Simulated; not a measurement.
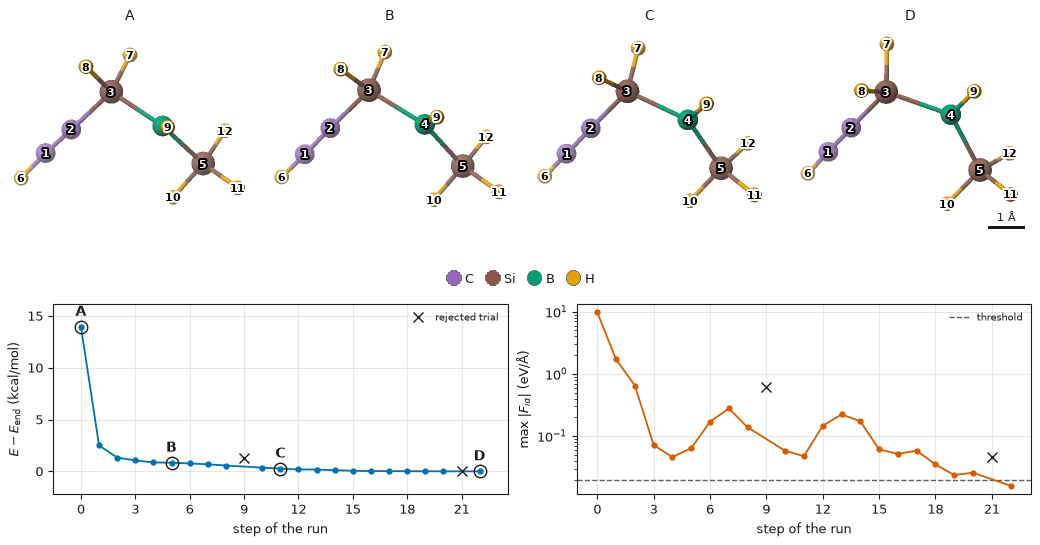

Frames of a relaxation of C2H7BSi2, marked on the history of the run. Style: ball-and-stick. Shown from a free direction.

The run prepares the start of a later molecular dynamics calculation, from a guessed geometry.

The calculation used an electronic-structure code, RKS PBE/STO-3G. (no spin polarisation; force threshold 0.02 eV/Å; at most 40 steps)

Question: Describe the path.

Answer: The largest move after the best rigid fit is that of H9, 1.47 Å. Largest moves by element: H 1.47 Å, B 0.45 Å, C 0.27 Å, Si 0.22 Å. Some distances before and after: Si3–B4 1.873 → 1.968 Å, Si3–H7 1.526 → 1.462 Å, C1–C2 1.159 → 1.218 Å, B4–H9 1.239 → 1.184 Å. Among the angles between lasting bonds that change: B4–Si5–H10 107.5° → 114.4°, H11–Si5–H12 112.4° → 106.9°, C2–C1–H6 175.3° → 179.8°. Among other motions, groups turn about Si3–B4 by about 60°, B4–Si5 by about 40°. After 20 accepted moves (22 points after the start) the energy has fallen by 13.9 kcal/mol. The largest force component goes from 9.8 to 0.016 eV/Å. The line search rejected the trial steps at points 9, 21 of the run, counted from 0. From step 0 to 5: H9 moves most (0.40 Å), energy −13.1 kcal/mol. From step 5 to 11: H9 moves most (0.52 Å), energy −0.57 kcal/mol. From step 11 to 22: H9 moves most (0.57 Å), energy −0.26 kcal/mol.

Limits of the set-up: STO-3G is a minimal basis, so the numbers are rough.

The PBE/STO-3G relaxation behind this (12 atoms in its input) took 2.5 min of wall time on one thread of Intel Xeon at 2.5 GHz (Skylake/Cascade Lake), with a peak memory of 0.12 GiB. Command: `dft run input.yaml --threads 1 --pin off --max-ram 2048MiB --backend cpu --events-out ev --progress --plain --runs-dir out`. The host was shared, and the program was a development build.
